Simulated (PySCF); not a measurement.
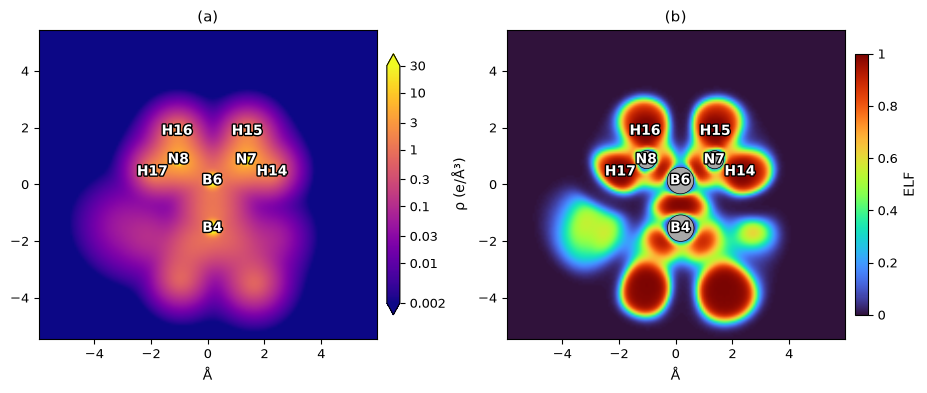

*C3H9B2N2P. (a) total electron density; (b) ELF on the plane of atoms H16, N8 and H17. Grey discs cover the atomic cores in the ELF map.*

Geometry: GFN2-xTB.

Theory: PBE0/def2-SVPD, SCF density, gas phase (PySCF 2.14.0).

```yaml
atoms:
  - { symbol: C, position_ang: [1.8155, 2.5424, -0.3312] }
  - { symbol: C, position_ang: [1.7460, 1.3467, -0.3342] }
  - { symbol: C, position_ang: [1.6820, -0.0982, -0.3081] }
  - { symbol: B, position_ang: [0.3176, -0.7223, 0.2378] }
  - { symbol: P, position_ang: [0.5310, -2.3804, 1.1171] }
  - { symbol: B, position_ang: [-1.1766, 0.0359, 0.1194] }
  - { symbol: N, position_ang: [-2.3209, -0.6702, -0.3116] }
  - { symbol: N, position_ang: [-1.3506, 1.3887, 0.4627] }
  - { symbol: H, position_ang: [1.8763, 3.5896, -0.3397] }
  - { symbol: H, position_ang: [2.5561, -0.4702, 0.2406] }
  - { symbol: H, position_ang: [1.7987, -0.4532, -1.3405] }
  - { symbol: H, position_ang: [1.4498, -2.9847, 0.2717] }
  - { symbol: H, position_ang: [-0.5602, -3.0702, 0.6176] }
  - { symbol: H, position_ang: [-2.3171, -1.6438, -0.5559] }
  - { symbol: H, position_ang: [-3.2300, -0.2499, -0.4038] }
  - { symbol: H, position_ang: [-2.2359, 1.8645, 0.4241] }
  - { symbol: H, position_ang: [-0.5886, 1.9873, 0.7230] }
```

Question: What does the map show?

Answer:
- Atoms in the plane: B, N and H.
- B–N (1.41 Å): the density is about 1.9 e/Å³ at the midpoint; the ELF peaks at about 0.95 between the atoms (a short, strongly polar bond).
- B–B (1.68 Å): the density is about 1.1 e/Å³ at the midpoint; the ELF peaks at about 1 between the atoms; a covalent bond.
- N–H (1.00 Å): ρ is about 2.9 e/Å³ halfway; the ELF climbs to about 1 towards the hydrogen, as it does in any bond to H: a covalent bond by its length.

The TDDFT PBE0/def2-SVPD run behind this (17 atoms in its input) took 1.7 min on one thread of Arm Neoverse N1, with a peak memory of 0.95 GiB. The host was shared with other jobs.
